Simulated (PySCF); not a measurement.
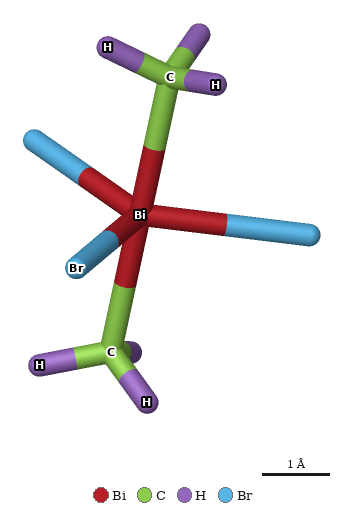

C2H6BiBr3, before the relaxation. A stick model, seen from a free direction.

Method: RKS PBE0, Bi def2-SVP with ECP60, C def2-SVP, H def2-SVP, Br def2-SVP; non-relativistic Hamiltonian with scalar-relativistic core potentials; density fitting (PySCF 2.14.0).

Input
```
mol = gto.M(atom='''
Bi    -0.00000     0.00000     0.00000
C      0.00000    -0.00000     2.29900
H     -1.02768    -0.00001     2.66230
H      0.51384    -0.88999     2.66230
H      0.51383     0.89000     2.66230
C     -0.00000     0.00000    -2.29900
H     -1.02768    -0.00001    -2.66230
H      0.51383     0.89000    -2.66230
H      0.51384    -0.88999    -2.66230
Br     2.62258     0.00002    -0.00000
Br    -1.31131     2.27121     0.00000
Br    -1.31127    -2.27123    -0.00000''',
    basis={'Bi': 'def2-SVP', 'C': 'def2-SVP', 'H': 'def2-SVP', 'Br': 'def2-SVP'},
    ecp={'Bi': 'def2-SVP'},
    charge=0, spin=0)
mf = dft.RKS(mol, xc='PBE0')
mf.grids.atom_grid = (50, 194)  # f atoms: at least (60, 302), unpruned
mf = mf.density_fit()  # Bi def2-universal-JKFIT, C def2-universal-JKFIT, H def2-universal-JKFIT, Br def2-universal-JKFIT
mf.conv_tol = 1e-08; mf.max_cycle = 55
mf.kernel(dm0)
# quasi-Newton relaxation in Cartesian coordinates to a largest gradient under 0.00045 Eh/bohr, steps kept in the point group
```

Run as
```bash
OMP_NUM_THREADS=4 python run.py
```

### Where does the relaxation end?

The energy falls by 20.2 kJ/mol in 6 geometry steps. The largest force component goes from 0.52 to 0.0017 eV/Å. The largest moves after the best rigid fit, 0.15 Å, are those of H3, H4, H5, H7, H8 and H9. By element the largest moves are H 0.15 Å, Br 0.06 Å, C 0.05 Å. Bi stays in place. Near-neighbour distances that change, for instance: Bi1–Br10 2.623 → 2.681 Å, Bi1–C2 2.299 → 2.246 Å, C2–H3 1.090 → 1.096 Å. Bond angles that change, for instance: Bi1–C2–H3 109.5° → 104.5°, H3–C2–H4 109.5° → 113.9°. The run took 82 s on 4 threads of Intel(R) Xeon(R) 6975P-C (Granite Rapids) (shared host), peak memory 2.2 GiB.

History of the run:

```json
{"step": "0", "E − E(0), kJ/mol": "0.00", "largest force component, eV/Å": "0.5182"}
{"step": "1", "E − E(0), kJ/mol": "-14.70", "largest force component, eV/Å": "0.2636"}
{"step": "2", "E − E(0), kJ/mol": "-19.55", "largest force component, eV/Å": "0.1279"}
{"step": "3", "E − E(0), kJ/mol": "-20.02", "largest force component, eV/Å": "0.0685"}
{"step": "4", "E − E(0), kJ/mol": "-20.14", "largest force component, eV/Å": "0.0463"}
{"step": "5", "E − E(0), kJ/mol": "-20.22", "largest force component, eV/Å": "0.0115"}
{"step": "6", "E − E(0), kJ/mol": "-20.23", "largest force component, eV/Å": "0.0017"}
```

The structure at the end:

```xyz
12

Bi    0.0000    0.0000    0.0000
C     0.0000    0.0000    2.2457
H    -1.0608    0.0000    2.5203
H     0.5304   -0.9186    2.5203
H     0.5304    0.9187    2.5203
C     0.0000    0.0000   -2.2457
H    -1.0608    0.0000   -2.5203
H     0.5304    0.9187   -2.5203
H     0.5304   -0.9186   -2.5203
Br    2.6814    0.0000    0.0000
Br   -1.3407    2.3221    0.0000
Br   -1.3407   -2.3221    0.0000
```

After the run, drawn alike:

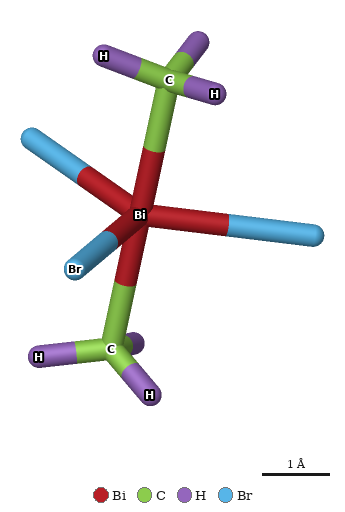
